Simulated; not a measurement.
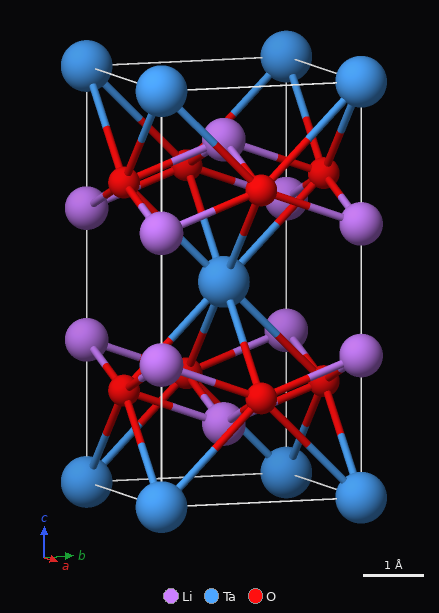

The figure gives a ball-and-stick picture of the atoms, viewed slightly off an axis. The edges of the conventional unit cell are marked. Cell: a = 3.56 Å, b = 3.56 Å, c = 7.00 Å, α = 90.00°, β = 90.00°, γ = 90.00°.

Origin of the cell: a structure type filled with these elements by a generator (whether the compound takes this form wasn't checked). Earlier steps of the study may have refined or changed the cell and positions. An electronic-structure calculation with the program was run on it.

Describe the crystal.

Answer. The material is Li2TaO2. Space group I4/mmm (No. 139), lattice body-centred tetragonal. In the cell are 4 Li, 2 Ta, 4 O, which makes 2 formula units. Li is linked to four O at about 1.9 Å. About every O there are four Li and four Ta (about 1.9 Å to Li, 2.5 Å to Ta). Not all metal-metal contacts are counted. The bonds build a three-dimensional framework.

The calculation used DFT PBE, scalar-relativistic, plane waves, PAW, with plane-wave cutoff 420 eV, k-points about 0.18 Å⁻¹ apart, Gaussian smearing of 0.1 eV, no spin polarisation.

What is the electronic character?

Answer. A metal: bands cross the Fermi level.

Estimate the Bader charges.

Answer. Li +0.81 e; Ta +1.16 e; O -1.39 e.

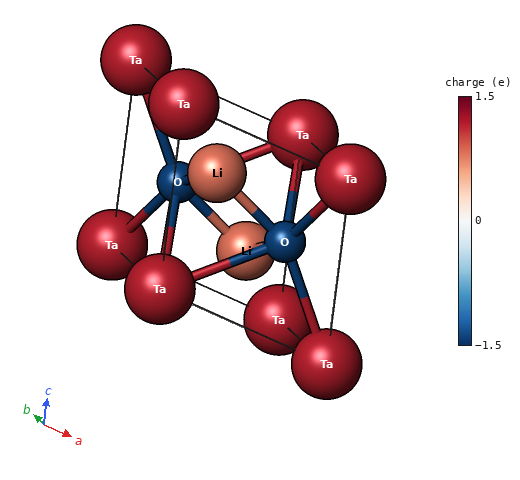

The atoms coloured by those charges. The run's cell of 5 atoms is drawn in a reduced setting, so axes and origin can differ from the first picture.

Does the calculation find this structure at rest?

Answer. Yes. The largest force is 0.01 eV/Å. The pressure is 0.0 GPa, close to zero.

Run time: the PBE single point behind this (5 atoms in its input) took 63 s of wall time on one thread of Arm Neoverse V2, with a peak memory of 0.57 GiB. The command was `dft run input.yaml --threads 1 --pin off --max-ram 2560MiB --backend cpu --events-out ev --progress --plain --runs-dir out`. The host was shared, and the program was a development build.
